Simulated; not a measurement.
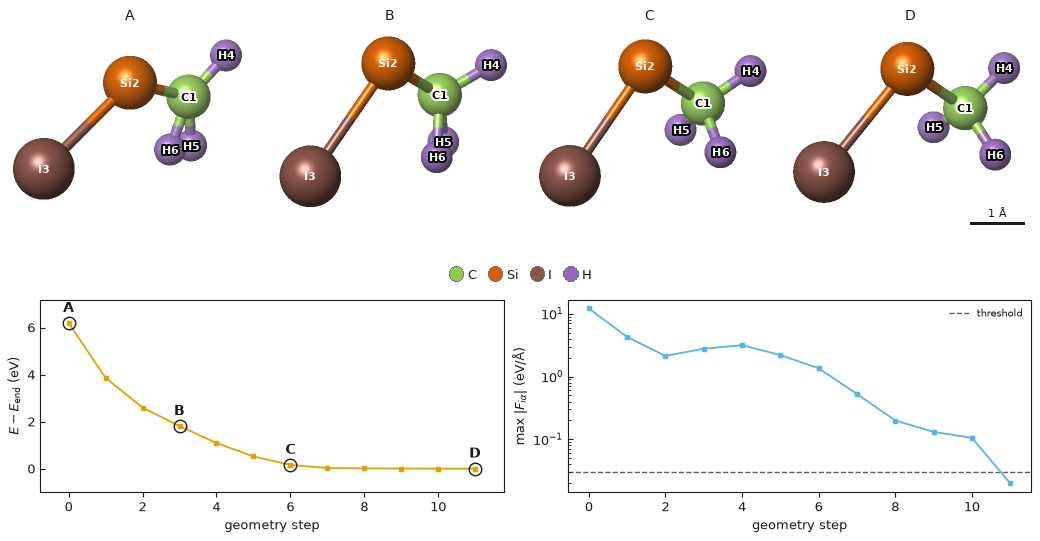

Frames of a relaxation of CH₃ISi, marked on the history of the run. Style: ball-and-stick. Shown from a free direction.

The calculation used RKS PBE-D4/def2-SVP. Set-up: force threshold 0.03 eV/Å; at most 250 steps.

> Describe the path.

The atom that moves furthest after the best rigid fit is H6 (0.98 Å). By element the largest moves are H 0.98 Å, Si 0.30 Å, I 0.25 Å, C 0.22 Å. Among the contacts that change: H5–H6 0.623 → 1.784 Å, C1–Si2 1.694 → 1.916 Å, Si2–I3 2.405 → 2.520 Å, C1–H6 1.060 → 1.113 Å. Bonds break, among them: H5–H6 (0.62 → 1.78 Å). Among the angles between lasting bonds that change: H5–C1–H6 33.8° → 106.7°, H4–C1–H6 150.1° → 108.2°, C1–Si2–I3 123.8° → 98.9°. After 11 geometry steps the energy has fallen by 6.191 eV. The largest force component goes from 12 to 0.02 eV/Å. From step 0 to 3: H6 moves most (0.45 Å), energy −4.381 eV. From step 3 to 6: H6 moves most (0.52 Å), energy −1.650 eV. From step 6 to 11: H6 moves most (0.31 Å), energy −0.160 eV.

```tsv
step	E − E(0), eV	largest force component, eV/Å
0	0.0000	12.0853
1	-2.3294	4.2509
2	-3.5934	2.1271
3	-4.3809	2.7656
4	-5.1009	3.1537
5	-5.6718	2.1928
6	-6.0306	1.3511
7	-6.1651	0.5263
8	-6.1802	0.1994
9	-6.1849	0.1318
10	-6.1902	0.1057
11	-6.1910	0.0200
```

Timing: the run behind this (6 atoms in its input) took 15 s (wall time) on 2 threads of Intel Xeon Platinum 8259CL. The command was `dft run in.yaml --threads 2 --pin off --events-out ev --progress --plain --max-ram 4352MiB`. The host was shared with other jobs. The program was a development build.
